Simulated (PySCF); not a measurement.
Run report: C$_{4}$H$_{10}$SSi$_{2}$, excited-state calculation

- system: C$_{4}$H$_{10}$SSi$_{2}$, SMILES C=C[Si]1(S[SiH3])CC1
- method: TDDFT wB97X-D/def2-SVPD, vertical, gas phase, core orbitals frozen in the response (PySCF 2.14.0)

The geometry comes from this level: GFN2-xTB. It belongs to a series of runs on one base structure; here: C replaced by Si.

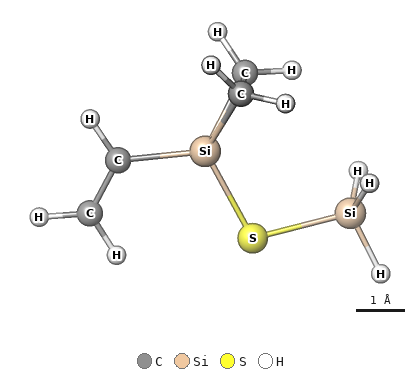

The input geometry (ball-and-stick view, seen at an oblique angle). Bond lengths as drawn: C–C 1.32 to 1.54 Å, C–H 1.08 Å, C–Si 1.86 to 1.89 Å, H–Si 1.45 to 1.46 Å and S–Si 2.14 to 2.16 Å.

### The input
```
{"job": {"kind": "uv", "xc": "wB97X-D", "basis": "def2-SVPD", "nstates": 8, "ntriplets": 3}, "charge": 0, "multiplicity": 1}
C     -2.286989    -2.210411     0.306413
C     -2.128199    -0.922545     0.041797
Si    -0.478442    -0.054541     0.053749
S      1.113014    -1.426560     0.543536
Si     2.916811    -0.344109     0.129145
C     -0.340526     1.776799     0.482245
C     -0.155103     1.463769    -1.016303
H     -3.254933    -2.686066     0.292355
H     -1.446277    -2.839040     0.548746
H     -2.989895    -0.313815    -0.196391
H      3.948917    -1.256389     0.587087
H      2.899575     0.903087     0.882319
H      2.984562    -0.089725    -1.304232
H      0.530266     2.164824     0.991616
H     -1.224799     2.344271     0.733128
H     -0.925975     1.844692    -1.670163
H      0.830995     1.657788    -1.414958
```

The first line tells a small driver script what to run in PySCF; the rest is the geometry in Å.

Command:
```bash
OMP_NUM_THREADS=1 python <driver script> task.json out
```

### Log
```
coarse grid: 15416 points
cycle   1  E = -1134.9559025401  dE =  7.096e-01  |g| = 3.689e-01  |ddm| = 5.956e+00
cycle   2  E = -1134.9834167870  dE = -2.751e-02  |g| = 2.512e-01  |ddm| = 1.309e+00
cycle   3  E = -1135.0006844244  dE = -1.727e-02  |g| = 3.300e-02  |ddm| = 5.430e-01
cycle   4  E = -1135.0010436468  dE = -3.592e-04  |g| = 1.671e-02  |ddm| = 1.254e-01
cycle   5  E = -1135.0011271475  dE = -8.350e-05  |g| = 3.585e-03  |ddm| = 3.637e-02
cycle   6  E = -1135.0011320100  dE = -4.862e-06  |g| = 8.171e-04  |ddm| = 1.157e-02
final grid: 134152 points
cycle   7  E = -1135.1412838649  dE = -9.391e-05  |g| = 5.133e-03  |ddm| = 1.387e-01
cycle   8  E = -1135.1412868913  dE = -3.026e-06  |g| = 4.076e-03  |ddm| = 2.331e-02
cycle   9  E = -1135.1412913734  dE = -4.482e-06  |g| = 6.517e-04  |ddm| = 7.819e-03
cycle  10  E = -1135.1412915023  dE = -1.289e-07  |g| = 2.797e-04  |ddm| = 1.940e-03
cycle  11  E = -1135.1412915281  dE = -2.572e-08  |g| = 6.649e-05  |ddm| = 7.315e-04
cycle  12  E = -1135.1412915298  dE = -1.779e-09  |g| = 2.654e-05  |ddm| = 2.207e-04
cycle  13  E = -1135.1412915301  dE = -2.944e-10  |g| = 7.316e-06  |ddm| = 7.246e-05
```

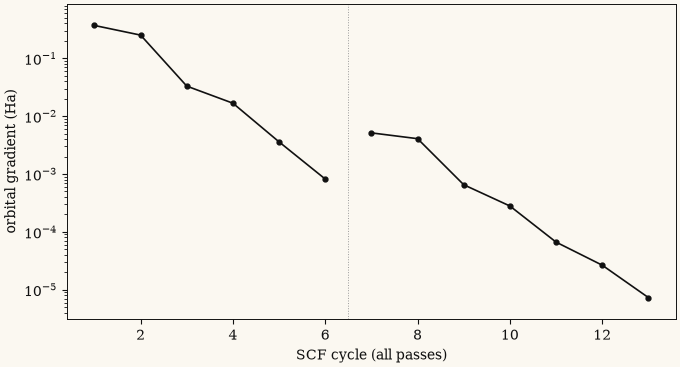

Convergence of the self-consistent field: orbital gradient against the SCF cycle. The dotted line marks the change from a coarse to the final integration grid. The first 6 cycles use a coarse grid, the final grid takes over at cycle 7, and the field converges after 13 cycles in all.

```
converged SCF energy = -1135.1412915301

Static polarisability (au): isotropic 121.207, principal 90.580 128.175 144.867

Singlet excitations
state   eV       nm        f      main configurations
  1   5.4710    226.6   0.18547   H->L 0.96
  2   5.5180    224.7   0.00771   H->L+1 0.66, H->L+2 0.12
  3   5.9747    207.5   0.00207   H->L+2 0.44, H->L+1 0.16, H->L+7 0.11
  4   6.2878    197.2   0.00634   H->L+3 0.84
  5   6.5389    189.6   0.00131   H->L+5 0.31, H->L+2 0.17, H->L+7 0.09
  6   6.6523    186.4   0.12851   H-1->L 0.44, H->L+4 0.27
  7   6.6895    185.3   0.02711   H-1->L+1 0.34, H-1->L 0.10, H->L+6 0.10
  8   6.8007    182.3   0.04552   H->L+4 0.29, H-1->L 0.23, H->L+5 0.10

Triplet excitations (Tamm-Dancoff, eV): 4.1382 5.0842 5.1538
```

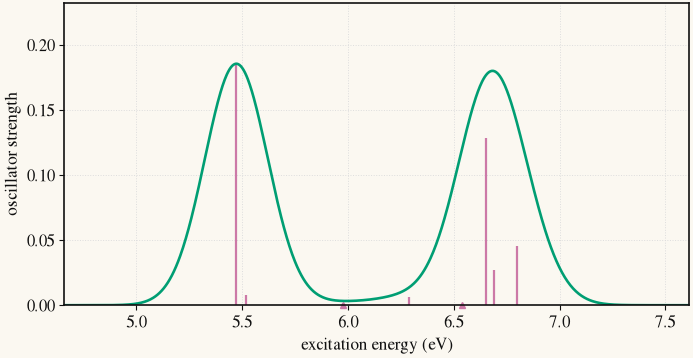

Computed excitations as sticks (degenerate states added up, dark ones marked on the axis), with a Gaussian envelope of 0.35 eV full width at half maximum, scaled to the tallest. Of the 8 states the lowest lies at 5.47 eV (f = 0.185); the strongest line is at 5.47 eV, or 227 nm (f = 0.185).

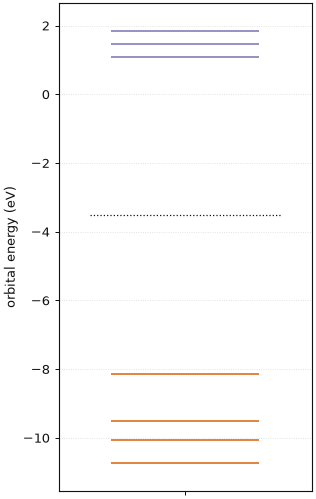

Orbital energies near the frontier; the dotted line parts filled from empty levels, and levels within 0.02 eV of each other stand side by side. Highest filled −8.13 eV, lowest empty 1.09 eV, 9.22 eV apart.

### Key numbers

- outcome: converged
- total energy: −1135.141292 hartree
- HOMO: −8.13 eV
- LUMO: 1.09 eV
- dipole moment: 0.76 D
- mean polarisability: 121.21 a.u.
- lowest singlet excitation: 5.47 eV
- hardware: 1 CPU thread, shared host
- wall time: 2 min
- peak memory: 1.1 GiB

Hardware: one thread of Intel Xeon at 2.5 GHz. The machine was shared with other jobs.
